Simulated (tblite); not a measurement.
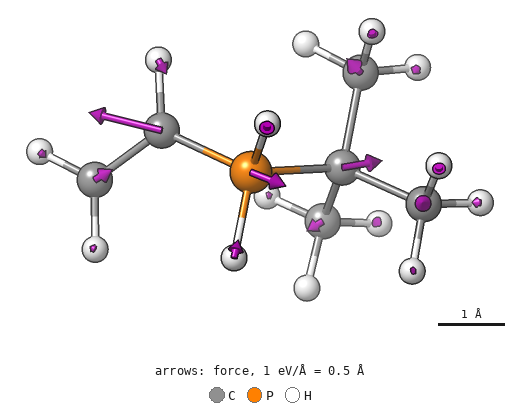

Starting geometry of C$_{6}$H$_{14}$P (charge +1) with the computed forces as purple arrows. A ball-and-stick model, seen at a tilt.

These are results of tblite 0.8.0, GFN2-xTB geometry optimisation, gas phase, not measurements. 

Is this structure relaxed? If not, where do the atoms go?

Answer. It isn't relaxed: the largest force vector, on a C atom, is 2.45 eV/Å. The final displacements have little in common with the starting forces (cosine between the two patterns 0.20). An H atom moves most after the best rigid fit: 0.27 Å. By element the largest moves are H 0.27 Å, C 0.17 Å, P 0.14 Å. Among the contacts that change: C–P 1.731 → 1.787 Å, H–P 1.409 → 1.376 Å, C–C 1.346 → 1.328 Å, C–H 1.102 → 1.084 Å. Bond angles that change, for instance: C–P–C 105.8° → 115.7°, C–C–H 117.8° → 122.2°, P–C–H 119.0° → 115.3°. Over 80 geometry steps the energy falls by 0.216 eV.

The GFN2-xTB geometry optimisation behind this (21 atoms in its input) took 0.47 s of wall time on one thread of Arm Neoverse V2, with a peak memory of 0.24 GiB. The host was shared, so the time is rough.
